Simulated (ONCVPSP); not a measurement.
## Pseudopotential generation, with input and output: N

Nitrogen (N, Z = 7), core [He], reference valence 2s1.5 2p3.5, valence charge 5. Level asked for: ONCV potential, PBE, scalar-relativistic, made with ONCVPSP 4.0.1.

**The input**
```
# ATOM AND REFERENCE CONFIGURATION
# atsym  z   nc   nv     iexc    psfile
  N 7.00    1    2        4      upf
#
#   n    l    f
    1    0    2.00
    2    0    1.50
    2    1    3.50
#
# PSEUDOPOTENTIAL AND OPTIMIZATION
# lmax
    1
#
#   l,   rc,      ep,       ncon, nbas, qcut
    0    0.65    0.00    4    9   12.40
    1    1.35    0.00    4    8    9.60
#
# LOCAL POTENTIAL
# lloc, lpopt,  rc(5),   dvloc0
    4    3    0.50    4.00
#
# VANDERBILT-KLEINMAN-BYLANDER PROJECTORs
# l, nproj, debl
    0    2    3.40
    1    2    3.70
#
# MODEL CORE CHARGE
# icmod, fcfact, rcfact
    4    0.35    0.00
#
# LOG DERIVATIVE ANALYSIS
# epsh1, epsh2, depsh
   -2.00    5.00    0.02
#
# OUTPUT GRID
# rlmax, drl
    6.00    0.01
#
# TEST CONFIGURATIONS
# ncnf
    4
# nvcnf
#   n    l    f
    2
    2    0    2.00
    2    1    3.00
#
    2
    2    0    2.00
    2    1    2.00
#
    2
    2    0    2.00
    2    1    1.00
#
    2
    2    0    1.00
    2    1    4.00
#
```

Launched with:
```bash
oncvpsp.x < N.dat > N.out
```

**Log (extracts)**
```
ONCVPSP  (Optimized Norm-Conservinng Vanderbilt PSeudopotential)
scalar-relativistic version 4.0.1

#   n    l    f        energy (Ha)
    1    0    2.00    -1.4153774E+01
    2    0    1.50    -6.9133011E-01
    2    1    3.50    -2.6842946E-01

Reference configufation results
  iterations    23
  all-electron total energy (Ha)   -5.42417192D+01

Begin loop to  construct optimized pseudo wave functions
and semi-local pseudopoentials for all angular momenta

   Wellstate for l =  0  n =  4
     eigenvalue =   2.7087
     asymptotic potential =   3.2087
     half-point radius =  2.8224

Calculating optimized projector #   1

 for l=   0

    Fraction of norm inside rc  0.088625
    Optimizing pswf for qcut=  12.40 a_B^-1,  ecut=  76.90 Ha
    Residual kinetic energy error=  1.96D+00 Ha
 ERROR pspot:  first pseudo wave function has node,          program will stop
 ERROR pspot: try changing psp parameters for this l
```

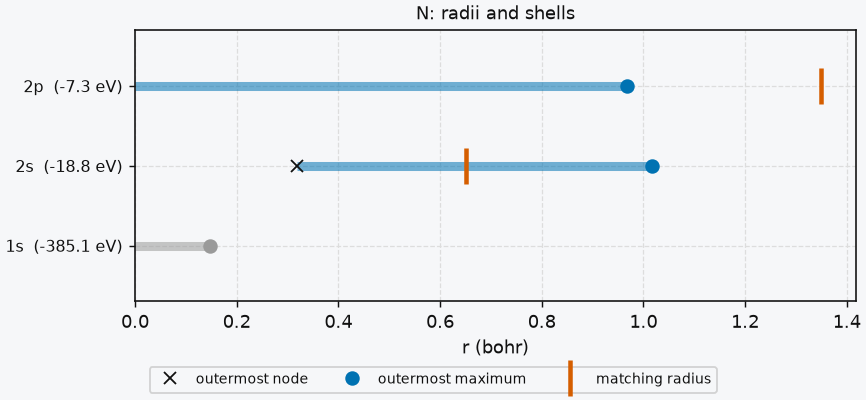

Figure 1. Outer shells of the all-electron reference atom: each bar runs from the outermost node (or the nucleus) to the outermost maximum of u(r); the tick is the radius chosen for the pseudo-wave. Shells without a tick have no pseudo-wave of their own. Levels, nodes and maxima are from ld1.x, scalar-relativistic.

- Radii against the shells: 2s: 0.65 bohr, between node and maximum; 2p: 1.35 bohr, outside the maximum.

**Outcome**

```tsv
quantity	value
outcome	ended with an error
hardware	1 CPU thread, shared host
```

**What went wrong**

The generator stopped with the message “ERROR pspot: first pseudo wave function has node, program will stop”. In words: the optimised pseudo-wave of the first projector has a node, so the radial equation cannot be inverted for a potential. It was at work on the s channel when it stopped.

Time and hardware: the ONCVPSP run behind this lasted 0.36 s of wall time on one thread (processor not recorded).
